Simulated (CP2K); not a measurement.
# HNCO (isocyanic acid) at GFN1-xTB

Aim: the energy change on altering one bond length of HNCO (isocyanic acid) at GFN1-xTB, from 2 runs. 

The calculation is run with CP2K 2026.2.

6 further runs of the same task are left out: 5 that didn't finish, 1 set aside as unsound or not needed.

## (1) The molecule

The species is HNCO (4 atoms), meant as a singlet with charge 0. SMILES: `N=C=O`. Geometry: relaxed at PBE0-D4/def2-TZVP.

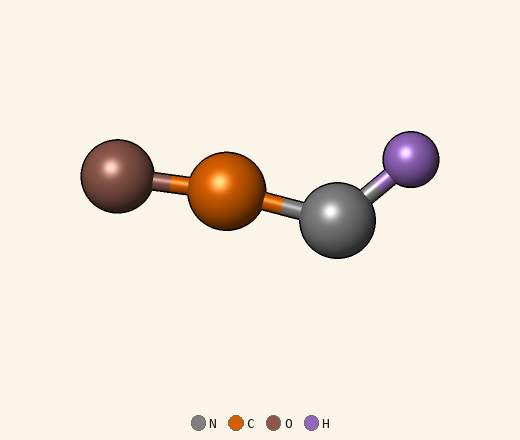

The structure, seen from a chosen angle (nitrogen grey, carbon orange, oxygen brown, hydrogen purple).

## (2) The energy at GFN1-xTB

molecule.xyz reads:

```xyz
4

N      0.505000    -0.390800    -0.422600
C     -0.462300     0.160800     0.046400
O     -1.461800     0.645200     0.383400
H      1.419000    -0.415200    -0.007200
```

calc.inp reads:

```
&FORCE_EVAL
   METHOD Quickstep
   &DFT
      &QS
         METHOD XTB
         EPS_DEFAULT 1.0E-10
         &XTB
            GFN_TYPE 1
            CHECK_ATOMIC_CHARGES F
         &END XTB
      &END QS
      ! isolated system
      &POISSON
         PERIODIC NONE
         POISSON_SOLVER ANALYTIC
      &END POISSON
      ! SCF settings
      &SCF
         SCF_GUESS ATOMIC
         EPS_SCF 1.0E-07
         MAX_SCF 50
         &OT
            MINIMIZER DIIS
            PRECONDITIONER FULL_ALL
         &END OT
         &OUTER_SCF
            EPS_SCF 1.0E-07
            MAX_SCF 8
         &END OUTER_SCF
      &END SCF
      ! extra output
      &PRINT
         &MOMENTS
            PERIODIC F
            REFERENCE COM
            MAX_MOMENT 1
         &END MOMENTS
         &MO_CUBES
            NLUMO 1
            NHOMO -1
            WRITE_CUBE F
         &END MO_CUBES
         &HIRSHFELD OFF
         &END HIRSHFELD
      &END PRINT
   &END DFT
   ! structure
   &SUBSYS
      ! vacuum box
      &CELL
         ABC 14.9 13.1 12.8
         PERIODIC NONE
      &END CELL
      &TOPOLOGY
         COORD_FILE_NAME molecule.xyz
         COORD_FILE_FORMAT XYZ
         &CENTER_COORDINATES
         &END CENTER_COORDINATES
      &END TOPOLOGY
   &END SUBSYS
&END FORCE_EVAL

&GLOBAL
   PROJECT calc
   RUN_TYPE ENERGY
   PRINT_LEVEL MEDIUM
&END GLOBAL
```

Command:

```bash
OMP_NUM_THREADS=1 cp2k.psmp calc.inp > calc.out
```

What it wrote:

```text
CP2K| version string:                                       CP2K version 2026.2
[...]
 GLOBAL| Method name                                                        CP2K
[...]
 GLOBAL| Run type                                                         ENERGY
[...]
                             - Atoms:                                          4
[...]
                             - Spherical basis functions:                     14
[...]
 Number of electrons:                                                         16
[...]
     1 OT DIIS     0.15E+00    0.0     0.43079312       -10.2401782955 -1.02E+01
[...]
    20 OT DIIS     0.15E+00    0.0     0.00000006       -10.5436277658 -2.40E-13
  *** SCF run converged in    20 steps ***
[...]
 TB_DIPOLE| Moment [Debye]          2.34474571      -0.52496096       0.26612273
 TB_DIPOLE| Derivative [a.u.]       0.00000000       0.00000000       0.00000000
[...]
 ENERGY| Total FORCE_EVAL ( QS ) energy [hartree]            -10.543627765844981
[...]
```

Wall time 0.5 s (1 thread of Arm Neoverse V1, shared host).

## (3) The distorted shape at the same level

molecule.xyz reads:

```xyz
4

N     -0.591815    -0.361520    -0.921087
C     -1.559115     0.190080    -0.452087
O     -2.558615     0.674480    -0.115087
H      1.419000    -0.415200    -0.007200
```

gas.inp reads:

```
&FORCE_EVAL
 METHOD QS
 &DFT
  &QS
   METHOD XTB
   EPS_DEFAULT 1.0E-10
   &XTB
    GFN_TYPE 1
    CHECK_ATOMIC_CHARGES F
   &END XTB
  &END QS
  &POISSON
   PERIODIC NONE
   POISSON_SOLVER ANALYTIC
  &END POISSON
  &SCF
   SCF_GUESS ATOMIC
   EPS_SCF 1.0E-07
   MAX_SCF 50
   &OT
    MINIMIZER DIIS
    PRECONDITIONER FULL_ALL
   &END OT
   &OUTER_SCF
    EPS_SCF 1.0E-07
    MAX_SCF 8
   &END OUTER_SCF
  &END SCF
  &PRINT
   &MOMENTS
    PERIODIC F
    REFERENCE COM
    MAX_MOMENT 1
   &END MOMENTS
   &MO_CUBES
    NLUMO 1
    NHOMO -1
    WRITE_CUBE F
   &END MO_CUBES
   &HIRSHFELD OFF
   &END HIRSHFELD
  &END PRINT
 &END DFT
 &SUBSYS
  &CELL
   ABC 16 13.1 12.9
   PERIODIC NONE
  &END CELL
  &TOPOLOGY
   COORD_FILE_NAME molecule.xyz
   COORD_FILE_FORMAT XYZ
   &CENTER_COORDINATES
   &END CENTER_COORDINATES
  &END TOPOLOGY
 &END SUBSYS
&END FORCE_EVAL
&GLOBAL
 PROJECT_NAME gas
 RUN_TYPE ENERGY
 PRINT_LEVEL MEDIUM
&END GLOBAL
```

Command:

```bash
OMP_NUM_THREADS=1 cp2k.psmp -i gas.inp > gas.out 2>&1
```

What it wrote:

```text
CP2K| version string:                                       CP2K version 2026.2
[...]
 GLOBAL| Method name                                                        CP2K
[...]
 GLOBAL| Run type                                                         ENERGY
[...]
                             - Atoms:                                          4
[...]
                             - Spherical basis functions:                     14
[...]
 Number of electrons:                                                         16
[...]
     1 OT DIIS     0.15E+00    0.0     0.40815872        -9.9489495965 -9.95E+00
[...]
    22 OT DIIS     0.15E+00    0.0     0.00000006       -10.3582914639 -1.12E-13
  *** SCF run converged in    22 steps ***
[...]
 TB_DIPOLE| Moment [Debye]          3.18389035      -0.52019073       0.69447247
 TB_DIPOLE| Derivative [a.u.]       0.00000000       0.00000000       0.00000000
[...]
 ENERGY| Total FORCE_EVAL ( QS ) energy [hartree]            -10.358291463864893
[...]
```

Run time: 0.52 s. Hardware: 1 thread of Arm Neoverse V1, shared host.

## (4) Results

At GFN1-xTB:

```
                                                         quantity         value
                                        first shape: total energy  -10.54363 Eh
           first shape: dipole moment (from atomic charges alone)        2.42 D
                                         first shape: HOMO energy     -13.16 eV
                                   first shape: dispersion energy  -1.56 kJ/mol
                                    distorted shape: total energy  -10.35829 Eh
       distorted shape: dipole moment (from atomic charges alone)        3.30 D
                                     distorted shape: HOMO energy     -12.72 eV
                               distorted shape: dispersion energy  -1.75 kJ/mol
energy change with the N1–H4 bond stretched from 1.004 to 2.209 Å      5.043 eV
```

In words: One bond (distorted shape) is far stretched, which a spin-restricted single reference describes badly. With the N1–H4 bond stretched from 1.004 to 2.209 Å the energy rises by 5.04 eV (487 kJ/mol). The first shape isn't relaxed at this level, so the change isn't measured from a minimum. A restricted reference can't describe the breaking bond well at this length. The dipole (first shape) comes from point charges on the atoms alone, without atomic dipoles, so it is partial. The dipole (distorted shape) comes from point charges on the atoms alone, without atomic dipoles, so it is partial.
